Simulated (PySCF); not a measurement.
# C6H5Cl3HfO2: what the fields show

Input file:

```
{"job": {"kind": "uv", "xc": "B3LYP", "basis": "def2-SVPD", "ip": false, "nstates": 10}, "charge": 0, "multiplicity": 1}
Hf    -0.549161     0.036490    -1.525371
C      0.303559    -0.261804     0.786887
C      1.054479    -1.498103     1.095130
O      0.576609    -2.461111     1.630852
O      2.329372    -1.419336     0.697483
C     -1.107896    -0.137725     0.914605
C     -1.459893     1.169205     0.527393
C     -0.269644     1.861802     0.167828
C      0.821415     0.983149     0.336875
H      2.746410    -2.267290     0.914093
H     -1.773493    -0.939165     1.232997
H     -2.469157     1.576235     0.486464
H     -0.214821     2.889645    -0.191928
H      1.869823     1.196946     0.138972
Cl     1.365716     0.463880    -2.822121
Cl    -2.348683     1.085132    -2.618087
Cl    -0.903165    -2.278542    -1.711809
```

Launched as:

```sh
OMP_NUM_THREADS=1 python probes_run.py task.json out
```

Geometry: PBE0-D3(BJ)/def2-SVP; core potentials replace the inner electrons of Hf.

These are results of B3LYP/def2-SVPD, SCF density, gas phase, scalar-relativistic core potentials on the heavy atoms in PySCF, not measurements.

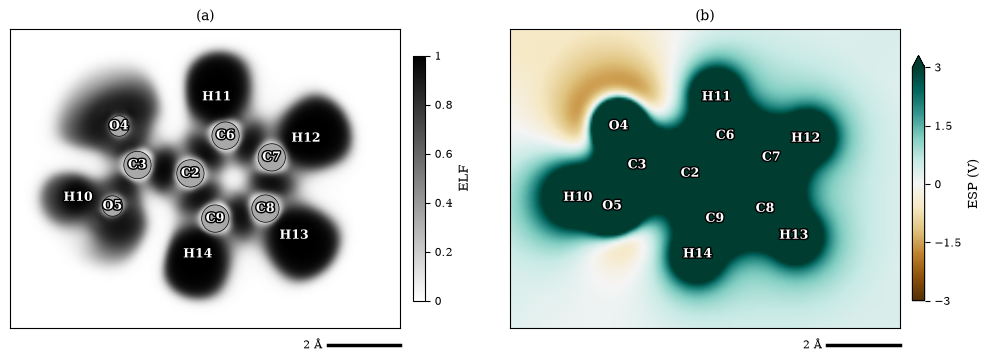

Figure 1. (a) ELF; (b) electrostatic potential on the plane of atoms C2, C9 and H14. Grey discs cover the atomic cores in the ELF map.

> What does the map show?

Atoms in the plane: C, O and H.
C–O (1.20 Å): the ELF peaks at about 0.85 between the atoms: a multiple bond.
C–C (1.41 Å): the ELF peaks at about 0.95 between the atoms, as expected for localised, covalent bonding.
O–H (0.97 Å): the ELF climbs to about 1 towards the hydrogen, as it does in any bond to H: a covalent bond by its length.
C–O (1.34 Å): the ELF peaks at about 0.90 between the atoms, as expected for a polar covalent bond.
C–C (1.48 Å): the ELF peaks at about 0.95 between the atoms, as expected for a covalent bond.
The ELF also peaks beside O5 and O4, away from the bonds: lone-pair regions.
In this plane, outside the dense part of the molecule, the potential is most negative (−1.6 V) near O4.

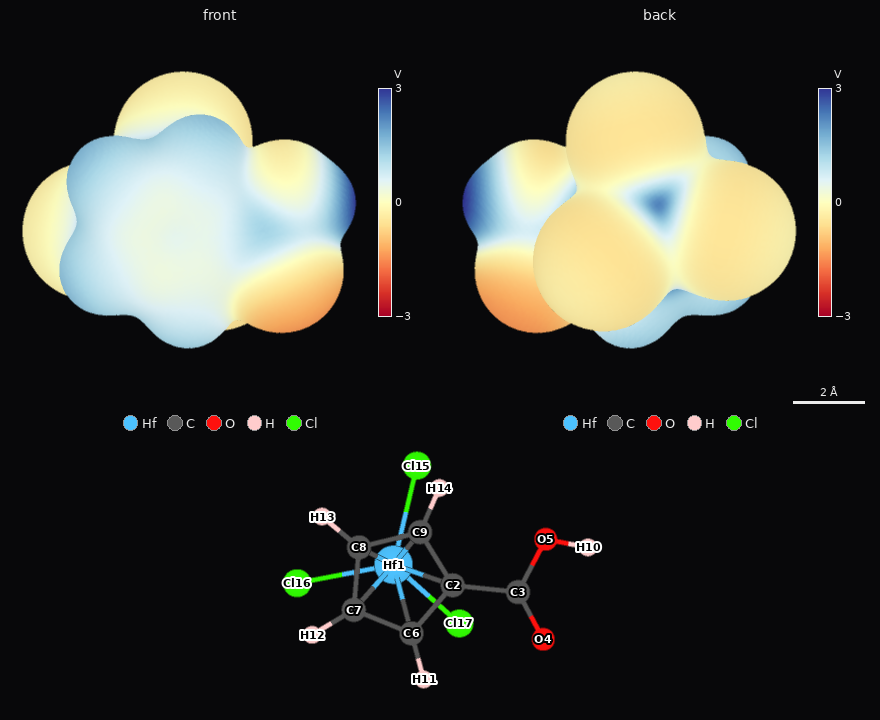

Figure 2. The molecular electrostatic potential painted on the density surface at 0.002 e/bohr³, seen from the front and from behind; red is negative and blue positive. The bare structure is drawn below in the same view.

> Where is the surface potential most negative and most positive?

The most negative region (about −1.4 V) lies over O4, the most positive (about +2.8 V) over H10. O4 is a likely acceptor of a hydrogen bond.

The TDDFT B3LYP/def2-SVPD run behind this (17 atoms in its input) took 6.1 min of wall time on one thread of Intel Xeon at 2.5 GHz, with a peak memory of 1.6 GiB. The host was shared with other jobs, which can slow a run.
